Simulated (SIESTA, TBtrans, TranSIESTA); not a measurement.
# Green-function transport: 4 layers of LiF(001) between Ag(100) leads (relaxed at zero bias, lead layers held), part 3 of 4

A study of how the conductance of 4 layers of LiF(001) between Ag(100) leads (relaxed at zero bias, lead layers held) changes with the level of theory. The current runs along the third cell vector; the first and last atoms are layers of the leads.

SIESTA 5.4.2, TranSIESTA 5.4.2 and TBtrans 5.4.2; PBE, numerical atomic orbitals (DZP), PseudoDojo norm-conserving files converted to PSML; other levels are named step by step (the session's first sound run).

So far. Step 3 (One principal layer of the lead): SIESTA lists orbital radii in bohr. The longest on the lead's atoms, 6.90 bohr, is 3.65 Å, so two such orbitals overlap up to 7.30 Å; the nearest atoms of layers two apart are 10.58 Å apart. The projectors of the pseudopotentials let the Hamiltonian reach a little farther than the overlap. Step 4 (Self-consistent junction, 0 V): The open region is not held to a fixed charge; it ends 0.0051 electron under neutrality, which is small.

**5. T(E) at 0 V**

This step: PBE, numerical atomic orbitals (DZP), PseudoDojo norm-conserving files converted to PSML; open system by non-equilibrium Green functions (TBtrans 5.4.2).

With the Hamiltonian fixed, the transmission follows on an energy grid along the real axis; no further self-consistency is needed.

Input file TBT.fdf:

```
TS.Voltage 0 eV
%block TBT.k
  18 0 0 0.0
  0 18 0 0.0
  0 0 1 0.0
%endblock TBT.k
%block TBT.Contour.line
  from -0.62 eV to 0.62 eV
  delta 0.04 eV
  method mid-rule
%endblock TBT.Contour.line
TBT.T.Bulk true
TBT.DOS.Gf true
TBT.T.Eig 0
TBT.Elecs.Eta 0.0001 eV
%include DEV.fdf
```

Command:

```sh
$ OMP_NUM_THREADS=1 mpirun -n 4 tbtrans TBT.fdf > dzp.tbt0.out
```

The log of the run:

```text
[set-up: chosen lines alone; mixer, timer, moment and ruler lines and repeats of a warning are left out throughout]
                           *  WELCOME TO TBtrans  *
reinit: Reading from file TBT.fdf
reinit: System Label: DEV
tbt: Number of transport k-points = 164
tbt: Electronic temperature (reference)             =  300.0000 K
tbt: No applied bias
tbt:           >> Electrodes <<
tbt: >> Left
tbt:   Chemical shift                               =    0.000000 eV
tbt:   Electronic temperature                       =  300.000000 K
tbt:   Electrode self-energy imaginary Eta          =  0.1000E-03 eV
tbt: >> Right
tbt:   Chemical shift                               =    0.000000 eV
tbt:   Electronic temperature                       =  300.000000 K
tbt:   Electrode self-energy imaginary Eta          =  0.1000E-03 eV
ts:              >> TBtrans contour <<
 Left principal cell is perfect!
 Right principal cell is perfect!
Region (12): [A]-device
  [ 5 -- 16 ]
  [ 1 -- 4 ]
  [ 17 -- 20 ]
  [ 12 -- 16 ]
Region (4): [TRI] device region
tbt: [memory] sum of electrode and sparse: 6.282 MB
tbt: Estimated file size of DEV.TBT.nc: 5.964 MB
[...]
Currents (ensure entire Fermi function window):
Left -> Right, V [V] / I [A]:  0.00000     V /  0.00000     A
Left -> Right, V [V] / P [W]:  0.00000     V /  0.00000     W
```

Wall time 70 s (4 MPI ranks of Arm Neoverse V1, shared host); peak memory 0.18 GiB.

This step gave:

```yaml
transmission_at_the_fermi_level: 5.13e-6
open_channels_of_the_lead: 0.9041
conductance: 5.14e-6 G₀
conductance_per_area: 4.62e9 S/m²
thermopower: -2.833 μV/K
```

One spin. Table of transmission by energy, zero at the Fermi level:

| energy (eV) | transmission |
| --- | --- |
| -0.600 | 4.4e-6 |
| -0.520 | 4.6e-6 |
| -0.440 | 4.6e-6 |
| -0.400 | 4.6e-6 |
| -0.320 | 4.7e-6 |
| -0.240 | 4.8e-6 |
| -0.160 | 4.9e-6 |
| -0.120 | 4.9e-6 |
| -0.040 | 5.1e-6 |
| 0.000 | 5.1e-6 |
| 0.040 | 5.2e-6 |
| 0.120 | 5.4e-6 |
| 0.160 | 5.5e-6 |
| 0.240 | 5.7e-6 |
| 0.320 | 5.9e-6 |
| 0.400 | 6.2e-6 |
| 0.440 | 6.3e-6 |
| 0.520 | 6.7e-6 |
| 0.600 | 7.3e-6 |

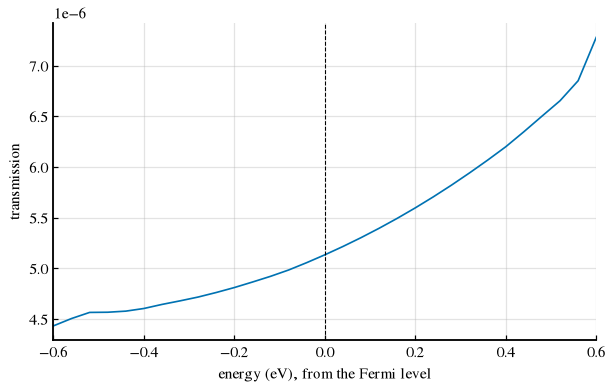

Transmission against energy.

At the mean Fermi level; k in fractions of b1, b2. Transmission by k, the first 40 of 164 rows:

| k1 | k2 | weight | t |
| --- | --- | --- | --- |
| -0.4444 | 0 | 0.006173 | 2.69e-6 |
| -0.3889 | 0 | 0.006173 | 1.16e-6 |
| -0.3333 | 0 | 0.006173 | 1.32e-5 |
| -0.2778 | 0 | 0.006173 | 3.08e-5 |
| -0.2222 | 0 | 0.006173 | 3.71e-5 |
| -0.1667 | 0 | 0.006173 | 1.87e-5 |
| -0.1111 | 0 | 0.006173 | 9.13e-7 |
| -0.05556 | 0 | 0.006173 | 5.62e-6 |
| 0 | 0 | 0.003086 | 1.42e-5 |
| 0.5 | 0 | 0.003086 | 5.67e-13 |
| -0.4444 | 0.05556 | 0.006173 | 1.65e-6 |
| -0.3889 | 0.05556 | 0.006173 | 1.05e-6 |
| -0.3333 | 0.05556 | 0.006173 | 9.96e-6 |
| -0.2778 | 0.05556 | 0.006173 | 2.32e-5 |
| -0.2222 | 0.05556 | 0.006173 | 3.12e-5 |
| -0.1667 | 0.05556 | 0.006173 | 1.99e-5 |
| -0.1111 | 0.05556 | 0.006173 | 2.91e-6 |
| -0.05556 | 0.05556 | 0.006173 | 1.35e-6 |
| 0 | 0.05556 | 0.006173 | 5.62e-6 |
| 0.05556 | 0.05556 | 0.006173 | 1.35e-6 |
| 0.1111 | 0.05556 | 0.006173 | 2.91e-6 |
| 0.1667 | 0.05556 | 0.006173 | 1.99e-5 |
| 0.2222 | 0.05556 | 0.006173 | 3.12e-5 |
| 0.2778 | 0.05556 | 0.006173 | 2.32e-5 |
| 0.3333 | 0.05556 | 0.006173 | 9.96e-6 |
| 0.3889 | 0.05556 | 0.006173 | 1.05e-6 |
| 0.4444 | 0.05556 | 0.006173 | 1.65e-6 |
| 0.5 | 0.05556 | 0.006173 | 3.84e-13 |
| -0.4444 | 0.1111 | 0.006173 | 3.66e-7 |
| -0.3889 | 0.1111 | 0.006173 | 4.71e-7 |
| -0.3333 | 0.1111 | 0.006173 | 3.10e-6 |
| -0.2778 | 0.1111 | 0.006173 | 7.58e-6 |
| -0.2222 | 0.1111 | 0.006173 | 1.52e-5 |
| -0.1667 | 0.1111 | 0.006173 | 1.86e-5 |
| -0.1111 | 0.1111 | 0.006173 | 1.09e-5 |
| -0.05556 | 0.1111 | 0.006173 | 2.91e-6 |
| 0 | 0.1111 | 0.006173 | 9.13e-7 |
| 0.05556 | 0.1111 | 0.006173 | 2.91e-6 |
| 0.1111 | 0.1111 | 0.006173 | 1.09e-5 |
| 0.1667 | 0.1111 | 0.006173 | 1.86e-5 |

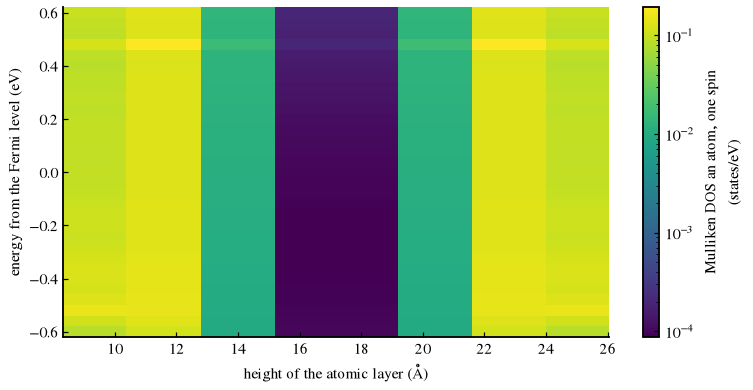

Mulliken DOS an atom, one spin over height of the atomic layer and energy from the Fermi level.

One spin. The open channels of the lead by energy, zero at the Fermi level:

| energy (eV) | open channels of the lead |
| --- | --- |
| -0.600 | 0.818 |
| -0.520 | 0.867 |
| -0.400 | 0.892 |
| -0.320 | 0.892 |
| -0.240 | 0.904 |
| -0.120 | 0.929 |
| -0.040 | 0.904 |
| 0.000 | 0.904 |
| 0.040 | 0.904 |
| 0.120 | 0.929 |
| 0.240 | 0.929 |
| 0.320 | 0.953 |
| 0.400 | 0.929 |
| 0.520 | 0.953 |
| 0.600 | 0.966 |

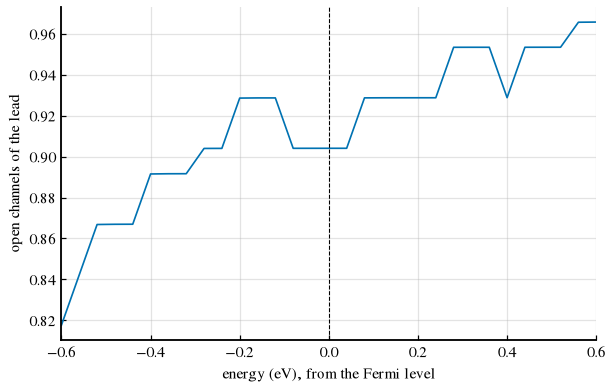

Open channels of the lead, plotted against energy.

One spin; device region. Table of density of states, device by energy, zero at the Fermi level; read off at these points:

| energy (eV) | density of states, device (states/eV) |
| --- | --- |
| -0.600 | 0.435 |
| -0.520 | 0.630 |
| -0.440 | 0.553 |
| -0.400 | 0.569 |
| -0.320 | 0.545 |
| -0.240 | 0.514 |
| -0.160 | 0.525 |
| -0.120 | 0.515 |
| -0.040 | 0.493 |
| 0.000 | 0.487 |
| 0.040 | 0.482 |
| 0.120 | 0.495 |
| 0.160 | 0.494 |
| 0.240 | 0.488 |
| 0.320 | 0.491 |
| 0.400 | 0.471 |
| 0.440 | 0.484 |
| 0.480 | 0.731 |
| 0.520 | 0.490 |
| 0.600 | 0.522 |

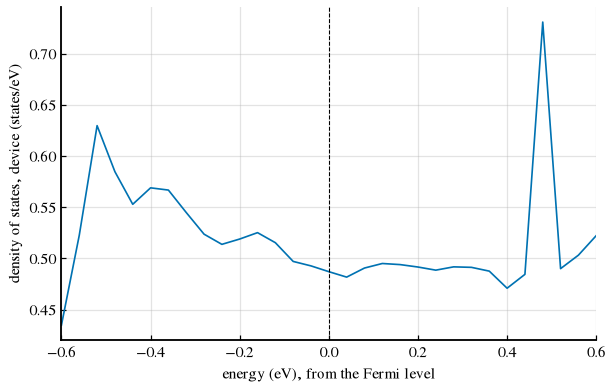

Density of states, device, plotted against energy.

The conductance is 5.1e-6 G0. The thermopower is negative, since T(E) rises through the Fermi level. By hand: With G0 = 2e²/h = 77.48 µS, G = 5.1e-6 × 77.48 µS = 4.0e-4 µS, a resistance of 2.51 GΩ a cell. Mott's formula S = −(π²k²T/3e) d ln T/dE has the factor 7.33 µV/K × eV at 300 K; T(−0.05 eV) = 5.04e-6 and T(+0.05 eV) = 5.24e-6 give a slope of 0.388 per eV and S ≈ -2.84 µV/K, against -2.83 from the full integral. Per area that is a resistance of 216 Ω µm². The largest transmission lies at k = (-0.22, 0.00), 3.7e-5.

**6. The junction at zero bias, case periodic cell**

This step: PBE, numerical atomic orbitals (DZP), PseudoDojo norm-conserving files converted to PSML; periodic run of the junction (SIESTA 5.4.2).

Changed here: periodic cell. A periodic run needs no contour and no self-energies in its cycle; at zero bias it agrees with the open one where the leads screen well.

Input file DEV.fdf:

```
SystemLabel DEV
NumberOfAtoms 20
NumberOfSpecies 3
%block ChemicalSpeciesLabel
  1 47 Ag
  2 9 F
  3 3 Li
%endblock ChemicalSpeciesLabel
LatticeConstant 1.0 Ang
%block LatticeVectors
  2.934493 0.000000 0.000000
  0.000000 2.934493 0.000000
  0.000000 0.000000 34.375000
%endblock LatticeVectors
AtomicCoordinatesFormat Ang
%block AtomicCoordinatesAndAtomicSpecies
  0.000000 0.000000 1.037500 1
  1.467247 1.467247 3.112500 1
  0.000000 0.000000 5.187500 1
  1.467247 1.467247 7.262500 1
  0.000000 0.000000 9.346991 1
  1.467246 1.467246 11.381166 1
  1.467246 1.467246 14.179296 2
  0.000000 0.000000 14.198478 3
  -0.000000 -0.000000 16.187589 2
  1.467247 1.467247 16.177775 3
  1.467246 1.467246 18.187433 2
  0.000000 0.000000 18.197260 3
  0.000000 0.000000 20.195615 2
  1.467247 1.467247 20.176568 3
  -0.000000 0.000000 22.993995 1
  1.467246 1.467246 25.028060 1
  0.000000 0.000000 27.112500 1
  1.467247 1.467247 29.187500 1
  0.000000 0.000000 31.262500 1
  1.467247 1.467247 33.337500 1
%endblock AtomicCoordinatesAndAtomicSpecies
XC.Functional GGA
XC.Authors PBE
PAO.BasisSize DZP
PAO.EnergyShift 0.01 Ry
PAO.SplitNorm 0.15
Mesh.Cutoff 300 Ry
ElectronicTemperature 300 K
Spin non-polarized
MaxSCFIterations 200
SCF.MustConverge true
SCF.DM.Tolerance 0.0001
SCF.H.Tolerance 0.001 eV
SCF.Mixer.Method Pulay
SCF.Mixer.Weight 0.05
SCF.Mixer.History 10
WriteMullikenPop 1
PAO.Polarization.NonPerturbative true
%block kgrid.MonkhorstPack
  10 0 0 0.0
  0 10 0 0.0
  0 0 2 0.0
%endblock kgrid.MonkhorstPack
%block TS.Elecs
  Left
  Right
%endblock TS.Elecs
%block TS.Elec.Left
  HS ELEC.TSHS
  DM-init bulk
  chemical-potential Left
  semi-inf-direction -A3
  electrode-position 1
  bulk true
  Eta 0.0001 eV
  Out-of-core true
  tbt.Out-of-core false
%endblock TS.Elec.Left
%block TS.Elec.Right
  HS ELEC.TSHS
  DM-init bulk
  chemical-potential Right
  semi-inf-direction +A3
  electrode-position end -1
  bulk true
  Eta 0.0001 eV
  Out-of-core true
  tbt.Out-of-core false
%endblock TS.Elec.Right
%block TS.ChemPots
  Left
  Right
%endblock TS.ChemPots
%block TS.ChemPot.Left
  mu V/2
  contour.eq
    begin
      C-Left
      T-Left
    end
%endblock TS.ChemPot.Left
%block TS.Contour.C-Left
  part circle
  from -110.0 eV + V/2 to -10 kT + V/2
  points 40
  method g-legendre
%endblock TS.Contour.C-Left
%block TS.Contour.T-Left
  part tail
  from prev to inf
  points 10
  method g-fermi
%endblock TS.Contour.T-Left
%block TS.ChemPot.Right
  mu -V/2
  contour.eq
    begin
      C-Right
      T-Right
    end
%endblock TS.ChemPot.Right
%block TS.Contour.C-Right
  part circle
  from -110.0 eV - V/2 to -10 kT - V/2
  points 40
  method g-legendre
%endblock TS.Contour.C-Right
%block TS.Contour.T-Right
  part tail
  from prev to inf
  points 10
  method g-fermi
%endblock TS.Contour.T-Right
TS.Elecs.Neglect.Principal true
TS.Contours.Eq.Pole 2.5 eV
%block TS.Contours.nEq
  neq
%endblock TS.Contours.nEq
%block TS.Contour.nEq.neq
  part line
  from -|V|/2 - 5 kT to |V|/2 + 5 kT
  delta 0.02 eV
  method mid-rule
%endblock TS.Contour.nEq.neq
Diag.ParallelOverK true
SaveElectrostaticPotential true
DM.UseSaveDM true
SolutionMethod diagon
TS.HS.Save true
```

Command:

```sh
$ OMP_NUM_THREADS=1 mpirun -n 4 siesta DEV.fdf > periodic.scf0.out
```

The log of the run:

```text
[...]
initatomlists: Number of atoms, orbitals, and projectors:     20   304   300
siesta: k-grid: Number of k-points = 116
Attempting to read DM from file... Failed...
InitMesh: MESH = 32 x 32 x 360 = 368640
[...]
iscf     Eharris(eV)        E_KS(eV)     FreeEng(eV)     dDmax    Ef(eV) dHmax(eV)
[...]
scf:   24   -54084.342999   -54084.342998   -54084.360138  0.000086 -3.573940  0.002081
   scf:   25   -54084.342999   -54084.342999   -54084.360138  0.000051 -3.573965  0.001769
   scf:   26   -54084.343001   -54084.343000   -54084.360138  0.000087 -3.574006  0.001181
   scf:   27   -54084.343002   -54084.343001   -54084.360138  0.000051 -3.573970  0.000718
[...]
SCF Convergence by DM+H criterion
max |DM_out - DM_in|         :     0.0000507002
max |H_out - H_in|      (eV) :     0.0007175551
SCF cycle converged after 27 iterations
siesta:         Total =  -54084.343001
siesta:         Fermi =      -3.573970
Job completed
```

Run time: 2 min. Hardware: 4 MPI ranks; peak memory 1 GiB.

The potential energy less E_F, planar mean oscillates, so the rows of the table below give means over windows of 2.1 Å about each position, cut where the curve ends. Its first 14 maxima inside the range that stand out by 2 % of the span (Å: eV): 2.1: -0.528, 4.1: -0.552, 6.2: -0.534, 8.2: -0.589, 10.4: -0.860, 13.0: 2.60, 15.3: 1.56, 17.2: 1.75, 19.2: 1.64, 21.5: 2.59, 24.0: -0.861, 26.1: -0.407, 28.2: -0.534, 30.3: -0.552. Its first 14 minima: 1.1: -23.9, 3.1: -23.6, 5.2: -23.8, 7.3: -23.9, 9.4: -23.9, 11.4: -23.9, 14.2: -11.2, 16.2: -11.2, 18.1: -11.2, 20.1: -11.2, 23.0: -23.9, 25.0: -23.9, 27.0: -23.2, 29.2: -23.8.

Electrostatic, planar mean. Table of potential energy less E_F, planar mean by z; means over each step:

| z (Å) | potential energy less E_F, planar mean (eV) |
| --- | --- |
| 1.05 | -10.1 |
| 3.15 | -10.1 |
| 5.25 | -10.1 |
| 7.35 | -10.1 |
| 9.45 | -10.2 |
| 11.55 | -9.74 |
| 13.65 | -2.37 |
| 15.75 | -3.01 |
| 17.85 | -2.93 |
| 19.95 | -2.88 |
| 22.05 | -5.01 |
| 24.15 | -10.9 |
| 26.25 | -10.2 |
| 28.35 | -10.3 |
| 30.45 | -10.4 |
| 32.55 | -10.3 |

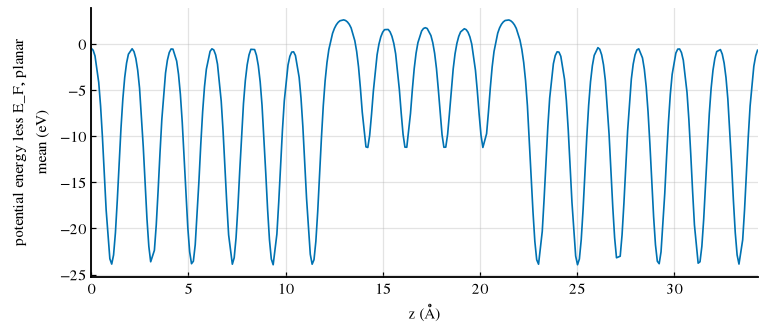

Potential energy less E_F, planar mean against z.

Counted from each run's Fermi level, the end layer's on-site energies lie 0.018 eV from those of the bulk electrode, a small step on average.

**7. T(E) at 0 V, case periodic cell**

This step: PBE, numerical atomic orbitals (DZP), PseudoDojo norm-conserving files converted to PSML; Hamiltonian of the periodic cell between leads' self-energies (TBtrans 5.4.2).

Changes to TBT.fdf since step 5:

```diff
@@ -1,2 +1,3 @@
 TS.Voltage 0 eV
+TBT.HS DEV.TSHS
 %block TBT.k
```

Command:

```sh
$ OMP_NUM_THREADS=1 mpirun -n 4 tbtrans TBT.fdf > periodic.tbt0.out
```

The log of the run:

```text
[set-up: chosen lines alone; mixer, timer, moment and ruler lines and repeats of a warning are left out throughout]
                           *  WELCOME TO TBtrans  *
reinit: Reading from file TBT.fdf
reinit: System Label: DEV
tbt: Number of transport k-points = 164
tbt: Electronic temperature (reference)             =  300.0000 K
tbt: No applied bias
tbt:           >> Electrodes <<
tbt: >> Left
tbt:   Chemical shift                               =    0.000000 eV
tbt:   Electronic temperature                       =  300.000000 K
[...]
tbt:   Chemical shift                               =    0.000000 eV
tbt:   Electronic temperature                       =  300.000000 K
tbt:   Electrode self-energy imaginary Eta          =  0.1000E-03 eV
ts:              >> TBtrans contour <<
 Left principal cell is perfect!
 Right principal cell is perfect!
Region (12): [A]-device
  [ 5 -- 16 ]
  [ 1 -- 4 ]
  [ 17 -- 20 ]
  [ 12 -- 16 ]
Region (4): [TRI] device region
tbt: [memory] sum of electrode and sparse: 6.282 MB
tbt: Estimated file size of DEV.TBT.nc: 5.964 MB
[...]
Currents (ensure entire Fermi function window):
Left -> Right, V [V] / I [A]:  0.00000     V /  0.00000     A
Left -> Right, V [V] / P [W]:  0.00000     V /  0.00000     W
```

Elapsed: 68 s, on 4 MPI ranks; peak memory 0.19 GiB.

One spin. Table of transmission by energy, zero at the Fermi level:

| energy (eV) | transmission |
| --- | --- |
| -0.600 | 3.3e-6 |
| -0.520 | 3.4e-6 |
| -0.440 | 3.6e-6 |
| -0.400 | 3.7e-6 |
| -0.320 | 3.8e-6 |
| -0.240 | 4.0e-6 |
| -0.160 | 4.1e-6 |
| -0.120 | 4.2e-6 |
| -0.040 | 4.5e-6 |
| 0.000 | 4.6e-6 |
| 0.040 | 4.7e-6 |
| 0.120 | 5.0e-6 |
| 0.160 | 5.2e-6 |
| 0.240 | 5.6e-6 |
| 0.320 | 6.0e-6 |
| 0.400 | 6.4e-6 |
| 0.440 | 6.6e-6 |
| 0.520 | 7.1e-6 |
| 0.600 | 7.7e-6 |

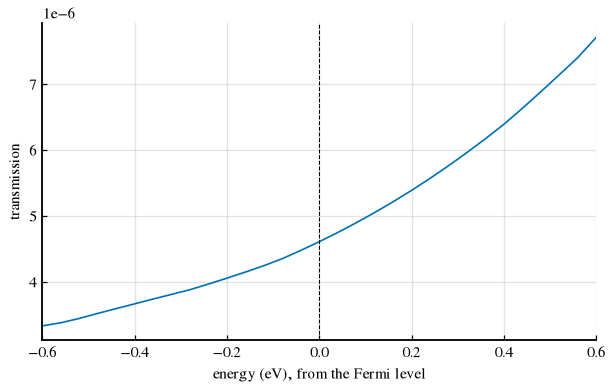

Transmission against energy.

The conductance is 4.6e-6 G0, 10 % under that of the case PBE, DZP. The thermopower is negative, since T(E) rises through the Fermi level. Per area that is a resistance of 241 Ω µm².

**8. Self-consistent junction, 0 V, case basis SZP, periodic cell**

This step: PBE, numerical atomic orbitals (SZP), PseudoDojo norm-conserving files converted to PSML; periodic run of the junction (SIESTA 5.4.2).

Changed here: basis SZP, periodic cell. A smaller basis is cheaper as a rule and a larger one more complete; the conductance shows what that is worth. The electrode was run again at this level first.

Changes to DEV.fdf since step 6:

```diff
@@ -39,3 +39,3 @@
 XC.Authors PBE
-PAO.BasisSize DZP
+PAO.BasisSize SZP
 PAO.EnergyShift 0.01 Ry
```

Command:

```sh
$ OMP_NUM_THREADS=1 mpirun -n 4 siesta DEV.fdf > szp.scf0.out
```

The log of the run:

```text
[...]
initatomlists: Number of atoms, orbitals, and projectors:     20   212   300
siesta: k-grid: Number of k-points = 116
Attempting to read DM from file... Failed...
InitMesh: MESH = 32 x 32 x 360 = 368640
[...]
iscf     Eharris(eV)        E_KS(eV)     FreeEng(eV)     dDmax    Ef(eV) dHmax(eV)
[...]
scf:   21   -54080.427376   -54080.427376   -54080.445369  0.000024 -3.558657  0.008130
   scf:   22   -54080.427362   -54080.427370   -54080.445373  0.000188 -3.559159  0.001564
   scf:   23   -54080.427369   -54080.427370   -54080.445373  0.000009 -3.559178  0.001078
   scf:   24   -54080.427368   -54080.427369   -54080.445373  0.000011 -3.559235  0.000658
[...]
SCF Convergence by DM+H criterion
max |DM_out - DM_in|         :     0.0000106879
max |H_out - H_in|      (eV) :     0.0006584581
SCF cycle converged after 24 iterations
siesta:         Total =  -54080.427369
siesta:         Fermi =      -3.559235
Job completed
```

Run time: 53 s. Hardware: 4 MPI ranks; peak memory 0.91 GiB.

The potential energy less E_F, planar mean oscillates, so the rows of the table below give means over windows of 2.1 Å about each position, cut where the curve ends. Its first 14 maxima inside the range that stand out by 2 % of the span (Å: eV): 2.1: -0.406, 4.1: -0.439, 6.2: -0.424, 8.2: -0.487, 10.4: -0.789, 13.0: 2.50, 15.3: 1.30, 17.2: 1.50, 19.2: 1.38, 21.5: 2.50, 24.0: -0.790, 26.1: -0.303, 28.2: -0.424, 30.3: -0.439. Its first 14 minima: 1.1: -23.9, 3.1: -23.6, 5.2: -23.8, 7.3: -23.9, 9.4: -24.0, 11.4: -23.9, 14.2: -11.3, 16.2: -11.3, 18.1: -11.3, 20.1: -11.3, 23.0: -23.9, 25.0: -24.0, 27.0: -23.2, 29.2: -23.8.

Electrostatic, planar mean. Table of potential energy less E_F, planar mean by z; means over each step:

| z (Å) | potential energy less E_F, planar mean (eV) |
| --- | --- |
| 1.05 | -10.0 |
| 3.15 | -10.1 |
| 5.25 | -10.1 |
| 7.35 | -10.1 |
| 9.45 | -10.2 |
| 11.55 | -9.76 |
| 13.65 | -2.49 |
| 15.75 | -3.21 |
| 17.85 | -3.13 |
| 19.95 | -3.06 |
| 22.05 | -5.06 |
| 24.15 | -10.9 |
| 26.25 | -10.2 |
| 28.35 | -10.3 |
| 30.45 | -10.3 |
| 32.55 | -10.3 |

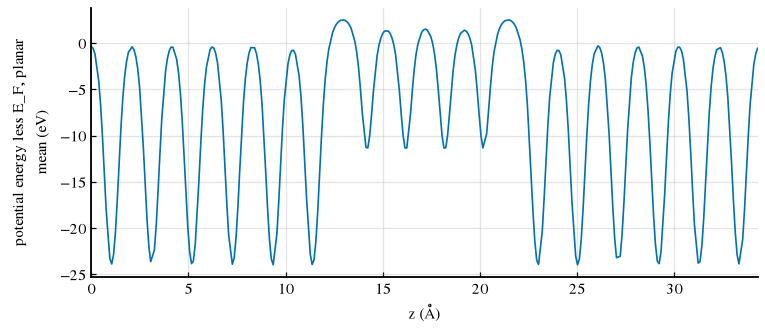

Potential energy less E_F, planar mean, plotted against z.

Counted from each run's Fermi level, the end layer's on-site energies lie 0.026 eV from those of the bulk electrode, a small step on average.

(Continued in part 4 of 4.)

[Logs are printed without paths, hosts, clocks, repeated set-up lines and the standing remarks that a program may print on its own settings, such as how far it seeks lower states.]

[Hosts, paths, dates, database ids (printed as entryN), source tags and the programs' standing remarks are cut or masked in the printed files.]

[The hand estimate by Mott's formula is printed only where it lies within 25 % of the full integral.]
